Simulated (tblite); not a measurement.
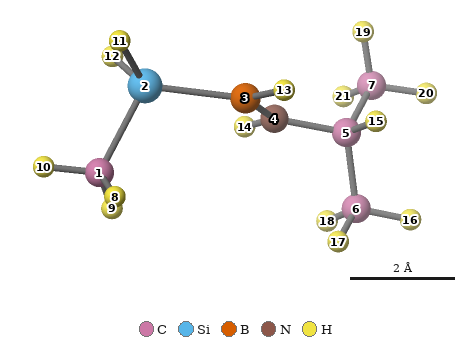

The structure as given in the input (ball-and-stick view, seen at a tilt; atoms are numbered from 1 in the order of the input).

# C$_{4}$H$_{14}$BNSi: frequency calculation

- system: C$_{4}$H$_{14}$BNSi
- method: GFN2-xTB harmonic vibrations, gas phase (tblite 0.8.0)

It belongs to a series of runs on one base structure; here: BH inserted into a Si-N bond.

**The input**
```
{"job": {"kind": "ir", "xc": "GFN2-xTB", "basis": "xTB"}, "charge": 0, "multiplicity": 1}
C      3.399369     0.619796    -0.409920
Si     2.497413    -0.918444     0.282700
B      0.732940    -0.437297     0.995111
N     -0.333833    -0.282404     0.135591
C     -1.697006     0.101251     0.450727
C     -2.034725     1.440099    -0.208881
C     -2.671387    -0.987427    -0.001618
H      3.592101     1.349552     0.372028
H      2.803719     1.112343    -1.174529
H      4.353163     0.357053    -0.856416
H      3.448721    -1.543423     1.224542
H      2.459011    -1.869792    -0.855793
H      0.508465    -0.247444     2.136643
H     -0.223479    -0.430573    -0.859543
H     -1.759712     0.211726     1.538132
H     -3.041714     1.750641     0.057050
H     -1.335107     2.205821     0.118360
H     -1.974000     1.355545    -1.292651
H     -2.407367    -1.939244     0.453339
H     -3.687096    -0.731142     0.287919
H     -2.638397    -1.099694    -1.083856
```

The first line tells a small driver script what to run in tblite; the rest is the geometry in Å.

Launched with:
```bash
OMP_NUM_THREADS=1 python <driver script> task.json out
```

**What the program printed**
```
mode    cm-1     km/mol
  1     -16.4      0.42
  2      61.4      0.08
  3      65.7      1.60
  4     111.0      1.11
  5     148.0      0.46
  6     185.7      3.55
  7     197.2      1.09
  8     226.8      0.77
  9     286.6      1.00
 10     355.1     11.58
 11     406.3      2.01
 12     431.7     34.32
 13     487.9      8.59
 14     588.5      0.30
 15     642.2    164.09
 16     688.1     33.04
 17     703.7     54.30
 18     745.5     30.58
 19     819.1     38.29
 20     822.0     65.77
 21     827.9     67.77
 22     848.2    370.10
 23     879.9      1.08
 24     943.4      2.26
 25     963.3      1.18
 26     971.4      0.35
 27    1058.7      8.04
 28    1134.7     19.41
 29    1151.3     47.68
 30    1171.1     17.98
 31    1284.0      2.24
 32    1308.3      8.86
 33    1335.0      1.62
 34    1368.6      1.14
 35    1399.5      7.48
 36    1412.3      6.57
 37    1474.6    143.73
 38    1489.2      1.29
 39    1492.1      0.04
 40    1498.8      6.14
 41    1502.2      0.05
 42    1503.5      2.92
 43    1504.4      0.45
 44    2087.7    464.68
 45    2147.2    398.81
 46    2563.3    164.42
 47    2946.2     29.68
 48    3021.4      1.54
 49    3022.0     48.14
 50    3027.3     74.53
 51    3029.5     32.43
 52    3038.0     24.66
 53    3040.4     14.66
 54    3043.4     20.80
 55    3044.1     35.03
 56    3046.7     61.40
 57    3400.8      8.43
```

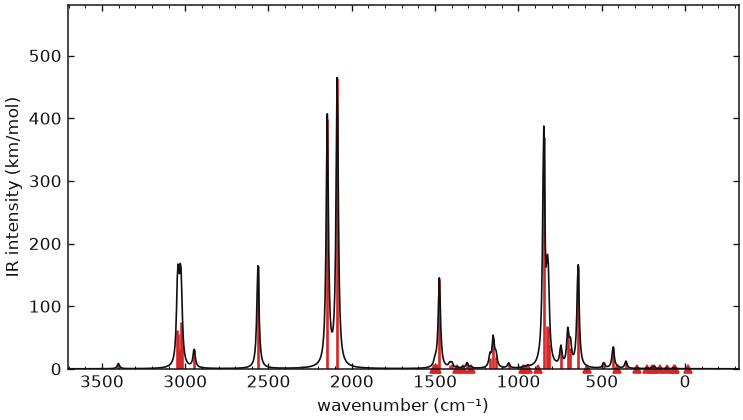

Harmonic infrared spectrum, unscaled: sticks (degenerate modes added up, dark ones marked on the axis) with a Lorentzian envelope of 16 cm⁻¹ full width, scaled to the tallest stick; imaginary modes are drawn at negative wavenumbers. 57 modes from 16i to 3401 cm⁻¹, 1 imaginary beyond 8i (16i cm⁻¹): not a clean minimum; so soft a mode can be a shallow saddle, an incomplete relaxation or noise of the force constants. The strongest line is at 2088 cm⁻¹ (465 km/mol).

**Summary**

```tsv
quantity	value
outcome	converged
total energy	−587.9455 eV
zero-point energy	110.0090 kcal/mol
hardware	1 CPU thread, shared host
wall time	0.78 s
peak memory	0.18 GiB
```

Hardware used: one thread of Arm Neoverse V1. The machine was shared with other jobs.
